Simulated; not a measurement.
# Single-point calculation of Al₂O₃

The run: single-point calculation of Al₂O₃ (5 atoms in the cell). Method and program: DFT PBE, scalar-relativistic, plane waves, PAW, no spin polarisation.

The structure was built on a prototype by a generator; it need not be a known phase. It belongs to a series of runs on one base structure; here: A-type sesquioxide type (P-3m1, No. 164). Figures and captions count atoms from 1; the log counts them from 0 in places.

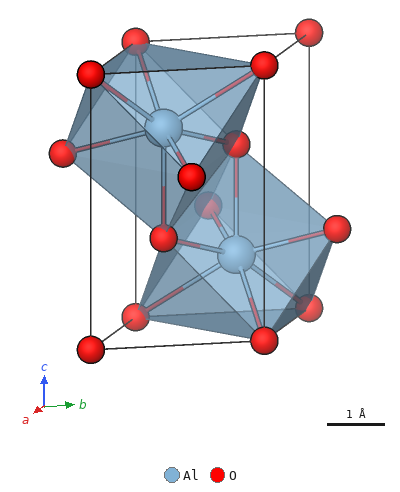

Figure 1. The input geometry (polyhedral view of the cell of the calculation, seen slightly off an axis; polyhedra are completed across the faces of the cell).

Key numbers:

```json
{"quantity": "outcome", "value": "converged"}
{"quantity": "space group (tolerance 0.01 Å)", "value": "P-3m1 (164)"}
{"quantity": "electrons treated", "value": "24"}
{"quantity": "free energy", "value": "−2782.0795 eV"}
{"quantity": "Fermi energy", "value": "10.296 eV"}
{"quantity": "gap on the k-point mesh", "value": "2.98 eV"}
{"quantity": "pressure", "value": "1.99 GPa"}
{"quantity": "largest force (length of the vector)", "value": "2.015 eV/Å"}
{"quantity": "hardware", "value": "1 thread of Intel Xeon (Granite Rapids), 192 GiB of memory available, shared host"}
{"quantity": "wall time", "value": "0.65 s"}
{"quantity": "peak memory", "value": "0.31 GiB"}
```

Input file:
```yaml
crystal:
  lattice:
    - [3.1784598717, 0.0, 0.0]
    - [-1.5892299359, 2.7526269938, 0.0]
    - [0.0, 0.0, 4.9451672624]
  atoms:
    - { symbol: Al, position: [0.3333333333, 0.6666666667, 0.245] }
    - { symbol: Al, position: [0.6666666667, 0.3333333333, 0.755] }
    - { symbol: O, position: [0.0, 0.0, 0.0] }
    - { symbol: O, position: [0.3333333333, 0.6666666667, 0.645] }
    - { symbol: O, position: [0.6666666667, 0.3333333333, 0.355] }
basis:
  ecutwfc: 420
kpoints:
  mp_grid: { grid: [6, 6, 4] }
hamiltonian:
  xc: pbe
scf:
  occupations: { method: gaussian, width: 0.1 }
  lower_state_search: "off"
output:
  forces: true
  stress: true
  eigenvalues: true
```

Launched with:
```bash
dft run input.yaml --threads 1 --pin off --max-ram 2560MiB --backend cpu --events-out ev --progress --plain --runs-dir out
```

Log:
```
Engine: dft, x86_64-unknown-linux-gnu
Pseudopotentials: kind: paw
Pseudopotential: Al, paw, valence charge 3, recommended cutoff 420 eV (normal), Al.paw
Pseudopotential: O, paw, valence charge 6, recommended cutoff 420 eV (normal), O.paw
Functional definition: PBE
  parameter kappa = 0.804
  parameter beta = 0.06672455060314922
  exchange = pbe_x(kappa = kappa, mu = beta*pi^2/3)
  correlation = pbe_c(beta = beta)
Crystal: 5 atoms, lattice volume = 43.266 Å³
Basis set: ecut = 420 eV, 857 PW (Γ), exchange–correlation on 48×48×72 points (8 copies of the dense FFT grid, shifted against one another)
Bands: 17, of which v1, the nominal top of the filled ones, is band 12 counted from 1 (11 counted from 0)
Symmetry: 12 space group operations
Space group: P-3m1 (ITA 164), of the structure as read, at distance tolerance 3.5e-5 Å
k-points: 24 of 144
Non-local potential: Al, projectors of the file, l = 0: 2, l = 1: 2, l = 2: 1
Non-local potential: O, projectors of the file, l = 0: 2, l = 1: 2, l = 2: 1
PAW form: soft (Blöchl's): semilocal exchange-correlation on the pseudo side does not see the compensation charge
PAW one-centre angular grid: Al, 110 points (default); XC on 64 Gauss nodes
PAW one-centre angular grid: O, 110 points (default); XC on 64 Gauss nodes
Initial density: superposition of atomic densities (neutral atoms: chi_scale 0, normalization atom), corrected by the library's trained network
Initial wavefunctions: pseudopotential atomic-orbital guess
Functional: x = pbe(κ = 0.804, μ = 0.2195149727645171), c = pbe(β = 0.06672455060314922)
SCF iter   1: F=—  HF=-2782.078683 eV  |F-HF|=—  |Δ(HF+E_count)|=         —  Δρ=3.25e-3  dr2=2.26e-3  ethr=1.77e-3  ⟨swp⟩=5.8  Hψ=2264  notcnv=0
preconditioner: auto → none  [insulator: Δε(μ)=3.004 eV  Ē_g=15.740 eV  σ=0.100 eV  W_gap=1.00  n_scr=8 (ndim 8)  ℏωp=27.7 eV  f_vac=0.000  D(μ)=0.00/eV (n_scr^D=0)  ε∞_Penn≈4.1]
SCF iter   2: F=—  HF=-2782.079111 eV  |F-HF|=—  |Δ(HF+E_count)|=   4.28e-4  Δρ=1.45e-3  dr2=3.13e-4  ethr=9.42e-6  ⟨swp⟩=2.5  Hψ=880  notcnv=0
SCF iter   3: F=—  HF=-2782.079408 eV  |F-HF|=—  |Δ(HF+E_count)|=   2.97e-4  Δρ=2.39e-4  dr2=7.20e-6  ethr=1.30e-6  ⟨swp⟩=2.5  Hψ=675  notcnv=0
automatic band count: iteration 3 solves 16 bands in place of 17: the levels show a gap, and the empty bands left out lie too high to hold charge; the band table lists the bands solved (type scf.n_extra_bands for more)
SCF iter   4: F=—  HF=-2782.079481 eV  |F-HF|=—  |Δ(HF+E_count)|=   7.34e-5  Δρ=3.33e-5  dr2=1.73e-7  ethr=3.00e-8  ⟨swp⟩=2.0  Hψ=658  notcnv=0
iter 5 did not close the SCF: its close was put off for the readings that it lacked (scf_convergence_deferred on its scf_iter line)
SCF iter   5: F=-2782.079482 eV  HF=-2782.079482 eV  |F-HF|=6.08e-9  |Δ(HF+E_count)|=   3.09e-7  Δρ=6.03e-6  dr2=6.65e-9  ethr=7.20e-10  ⟨swp⟩=2.1  Hψ=623  notcnv=0
SCF iter   6: F=-2782.079482 eV  HF=-2782.079482 eV  |F-HF|=2.23e-10  |Δ(HF+E_count)|=   7.96e-9  Δρ=1.35e-6  dr2=7.33e-10  ethr=2.77e-11  ⟨swp⟩=2.0  Hψ=1214  notcnv=0
SCF 1 converged in 6 iterations: F = -2782.079482 eV  dr2 = 7.33e-10
  greatest PAW one-centre occupation: 0.866 electrons in one spin orbital (limit 2), on the O atom at site 4 (counted from 0), in its partial waves of l = 0
```

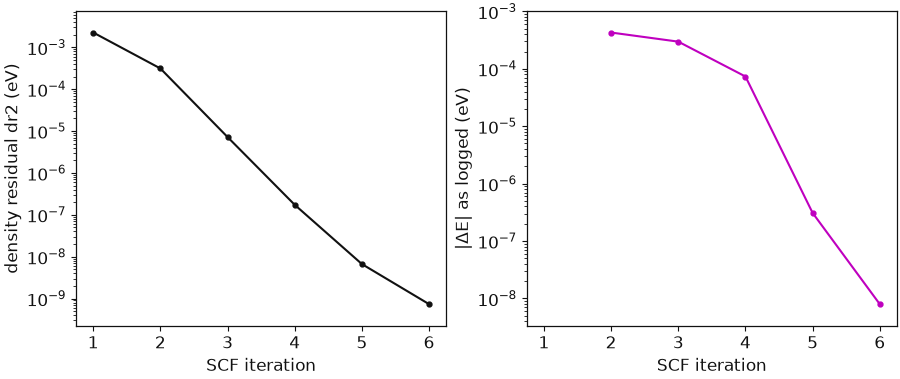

Figure 2. Convergence of the self-consistent field: density residual dr2 and size of the energy change against the SCF iteration. The residual falls at every step.

```
SCF converged after 6 iterations
Free energy (F): -2782.079482 eV
Harris-Foulkes:  -2782.079482 eV  (|F-HF|=2.23e-10)
Internal energy: -2782.079482 eV  (E = F + TS)
E sigma→0 (E₀):  -2782.079482 eV
Fermi energy:    10.295732 eV
--- Per-component energies (eV) ---
  E_band       = 46.687991
  E_kinetic    = 588.683606
  E_local      = -991.994586  (includes V_loc(G=0)·N_el)
  E_nonlocal   = 161.029832
  E_hartree    = 375.950638
  E_xc         = -306.037146
  E_vxc        = -347.698995  (∫ρ·V_xc dr)
  E_paw        = -1409.415773  (= ΣΔE_a)
  E_vpaw       = -115.240143  (= ΣTr[D̂ρ^β])
  E_aug_tail   = 0.007480  (compensation charges beyond the density's cutoff)
  E_ewald      = -1200.303532
  E_smearing   = -0.000000  (= −TS)
  E_closure    = 0.000000  (closes the sum)
  Σ components = -2782.079482   (vs F -2782.079482, Δ=0.00e0)
--- Forces (eV/Å), atoms counted from 1 ---
  atom   1  Al    -0.00000000     0.00000000     1.61609964
  atom   2  Al     0.00000000    -0.00000000    -1.61609964
  atom   3  O     -0.00000000     0.00000000    -0.00000000
  atom   4  O      0.00000000    -0.00000000     2.01462223
  atom   5  O     -0.00000000     0.00000000    -2.01462223
  max |Σ_I F_I| component: 4.44e-16 eV/Å
--- Stress (GPa, compression-positive) ---
      -10.835920      -0.000000       0.000000
       -0.000000     -10.835920      -0.000000
        0.000000      -0.000000      27.641658
  P = ⅓ Tr σ = 1.9899 GPa (19.899 kbar)
--- Band table (eV; the first three rows and the last of 24) ---
  k-point 0: bands = ["-11.0705", "-8.3901", "-7.8688", "4.2136", "4.6494", "5.4797", "5.4797", "6.0089", "6.0089", "7.6045", "7.6045", "8.6259", "11.7862", "16.0613", "17.4828", "19.5038"]
  k-point 1: bands = ["-10.8582", "-9.2294", "-7.1929", "3.8016", "5.3197", "5.3722", "5.3722", "6.2874", "6.2874", "7.3961", "7.3961", "7.8639", "12.4384", "16.0741", "17.4029", "18.8568"]
  k-point 2: bands = ["-10.4097", "-9.9816", "-6.8391", "3.5846", "5.3025", "5.3025", "6.1179", "6.6881", "6.6881", "6.8995", "7.0261", "7.0261", "12.9704", "16.2322", "17.1739", "18.4915"]
  k-point 23: bands = ["-8.6028", "-8.6028", "-8.4854", "1.8606", "1.8606", "2.2588", "5.9569", "5.9569", "6.5358", "7.0997", "7.4966", "7.4966", "16.4025", "16.4025", "19.0858", "19.7918"]
```

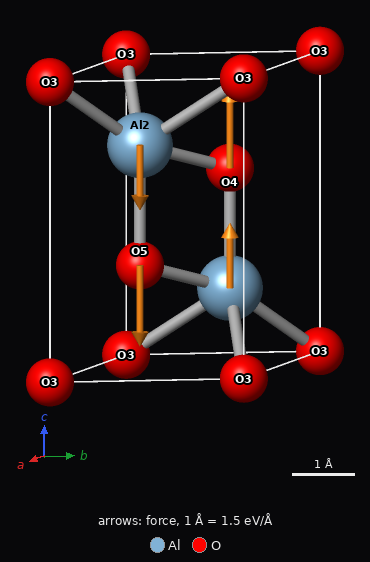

Figure 3. Forces on the atoms as orange arrows (ball-and-stick view of the cell of the calculation, seen slightly off an axis; atoms are numbered from 1 in the order of the input). The largest act on O4, O5 (2.01 eV/Å); Al1, Al2 (1.62 eV/Å). The geometry is not a stationary point of this energy.
